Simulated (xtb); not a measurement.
# Mg2Se2 ((MgSe)2 ring): GFN1-xTB

Aim: the vertical ionisation energy of Mg2Se2 ((MgSe)2 ring) at GFN1-xTB, from 2 runs. 

Program for the calculation: xtb 6.7.1.

8 further runs of the same task are left out: 8 set aside as unsound or not needed.

### Step 1. The system as given

Mg2Se2 has 4 atoms, charge 0, and is taken as a singlet. Geometry: a GFN2-xTB relaxation, a rough one for these elements and not checked as a minimum.

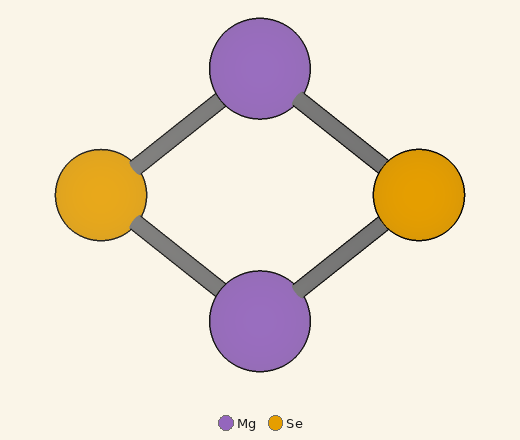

The structure, seen from a chosen angle (magnesium purple, selenium amber).

### Step 2. Energy and forces at GFN1-xTB

The input, detailed.inp:

```
$chrg 0
$spin 0
$end
```

The input, geom.xyz:

```xyz
4

Mg     0.49846     0.44457    -1.28665
Se    -1.21908     1.53603     0.05767
Mg    -0.49710    -0.44298     1.28834
Se     1.21773    -1.53762    -0.05935
```

Run with:

```bash
xtb geom.xyz --gfn1 --grad --json --input detailed.inp > run.log 2> xtb.err
```

The log of the run:

```text
* xtb version 6.7.1
[...]
[WARNING] Please study the warnings concerning your input carefully
-1- prog_main_parseArguments: The use of '--gfn1' is discouraged, please use '--gfn 1' next time
########################################################################
[...]
          :  # basis functions                  28          :
[...]
          :  # electrons                        16          :
[...]
          :  Hamiltonian                  GFN1-xTB          :
[...]
          :  net charge                          0          :
          :  unpaired electrons                  0          :
[...]
   *** convergence criteria satisfied after 11 iterations ***
[...]
         ::                     SUMMARY                     ::
         :::::::::::::::::::::::::::::::::::::::::::::::::::::
         :: total energy              -8.182166047459 Eh    ::
         :: gradient norm              0.016582170999 Eh/a0 ::
         :: HOMO-LUMO gap              1.953112678163 eV    ::
         ::.................................................::
         :: SCC energy                -8.194176540150 Eh    ::
         :: -> electrostatic           0.012234118144 Eh    ::
         :: repulsion energy           0.014101918627 Eh    ::
         :: dispersion energy         -0.002091425935 Eh    ::
         :: halogen bond corr.         0.000000000000 Eh    ::
         :: add. restraining           0.000000000000 Eh    ::
         :: total charge               0.000000000000 e     ::
         :::::::::::::::::::::::::::::::::::::::::::::::::::::
[...]
         8        2.0000           -0.3379846              -9.1970 (HOMO)
         9                         -0.2662090              -7.2439 (LUMO)
[...]
     #   Z sym  total        # sym  WBO       # sym  WBO       # sym  WBO
 ---------------------------------------------------------------------------
     1  12 Mg   2.080 --     2 Se   0.896     4 Se   0.896     3 Mg   0.288
     2  34 Se   2.402 --     1 Mg   0.896     3 Mg   0.896     4 Se   0.609
     3  12 Mg   2.080 --     4 Se   0.896     2 Se   0.896     1 Mg   0.288
     4  34 Se   2.401 --     1 Mg   0.896     3 Mg   0.896     2 Se   0.609
 ---------------------------------------------------------------------------
[...]
          | TOTAL ENERGY               -8.182166047459 Eh   |
          | GRADIENT NORM               0.016582170999 Eh/α |
          | HOMO-LUMO GAP               1.953112678163 eV   |
           -------------------------------------------------
[...]
```

Standard error:

```text
normal termination of xtb
```

It took 0.039 s on 1 thread of Intel Xeon Platinum 8488C (Sapphire Rapids), shared host.

### Step 3. The doublet cation, same level

The input, .CHRG:

```
1
```

The input, .UHF:

```
1
```

geom.xyz is that of step 2.

Run with:

```bash
xtb geom.xyz --gfn1 --grad --json > out.txt
```

The log of the run:

```text
* xtb version 6.7.1
[...]
[WARNING] Please study the warnings concerning your input carefully
-1- prog_main_parseArguments: The use of '--gfn1' is discouraged, please use '--gfn 1' next time
########################################################################
[...]
          :  # basis functions                  28          :
[...]
          :  # electrons                        15          :
[...]
          :  Hamiltonian                  GFN1-xTB          :
[...]
          :  net charge                          1          :
          :  unpaired electrons                  1          :
[...]
   *** convergence criteria satisfied after 13 iterations ***
[...]
         ::                     SUMMARY                     ::
         :::::::::::::::::::::::::::::::::::::::::::::::::::::
         :: total energy              -7.719317879522 Eh    ::
         :: gradient norm              0.019079937675 Eh/a0 ::
         :: HOMO-LUMO gap              2.147767711721 eV    ::
         ::.................................................::
         :: SCC energy                -7.731328372213 Eh    ::
         :: -> electrostatic           0.123987563230 Eh    ::
         :: repulsion energy           0.014101918627 Eh    ::
         :: dispersion energy         -0.002091425935 Eh    ::
         :: halogen bond corr.         0.000000000000 Eh    ::
         :: add. restraining           0.000000000000 Eh    ::
         :: total charge               1.000000000000 e     ::
         :::::::::::::::::::::::::::::::::::::::::::::::::::::
[...]
         8        1.0570           -0.5908894             -16.0789 (HOMO)
         9                         -0.5119604             -13.9312 (LUMO)
[...]
     #   Z sym  total        # sym  WBO       # sym  WBO       # sym  WBO
 ---------------------------------------------------------------------------
     1  12 Mg   1.999 --     2 Se   0.878     4 Se   0.877     3 Mg   0.243
     2  34 Se   2.181 --     1 Mg   0.878     3 Mg   0.878     4 Se   0.425
     3  12 Mg   1.998 --     2 Se   0.878     4 Se   0.877     1 Mg   0.243
     4  34 Se   2.180 --     1 Mg   0.877     3 Mg   0.877     2 Se   0.425
 ---------------------------------------------------------------------------
[...]
          | TOTAL ENERGY               -7.719317879522 Eh   |
          | GRADIENT NORM               0.019079937675 Eh/α |
          | HOMO-LUMO GAP               2.147767711721 eV   |
           -------------------------------------------------
[...]
```

Standard error:

```text
normal termination of xtb
```

Run time: 0.042 s. Hardware: 1 thread of Intel Xeon Platinum 8488C (Sapphire Rapids), shared host.

### Step 4. Summary of results

Level: GFN1-xTB.

| quantity | value |
| --- | --- |
| singlet Mg2Se2: total energy | -8.18217 Eh |
| singlet Mg2Se2: dipole moment | 0.01 D |
| singlet Mg2Se2: HOMO energy | -9.20 eV |
| singlet Mg2Se2: LUMO energy | -7.24 eV |
| singlet Mg2Se2: HOMO–LUMO gap | 1.95 eV |
| singlet Mg2Se2: dispersion energy | -5.49 kJ/mol |
| singlet Mg2Se2: largest force on an atom | 0.594 eV/Å |
| doublet cation: total energy | -7.71932 Eh |
| doublet cation: HOMO energy (partly filled) | -16.08 eV |
| doublet cation: LUMO energy | -13.93 eV |
| doublet cation: dispersion energy | -5.49 kJ/mol |
| doublet cation: largest force on an atom | 0.627 eV/Å |
| vertical ionisation energy (to the doublet cation) | 12.595 eV |

In words: The vertical ionisation energy comes to 12.59 eV (290 kcal/mol). The largest force (singlet Mg2Se2) is 0.59 eV/Å: the shape isn't a stationary point for this species at this level. No empirical shift is applied, and without it xTB methods put this difference several eV too high. Mulliken charges (singlet Mg2Se2) run from -0.23 on Se4 to +0.23 on Mg1.
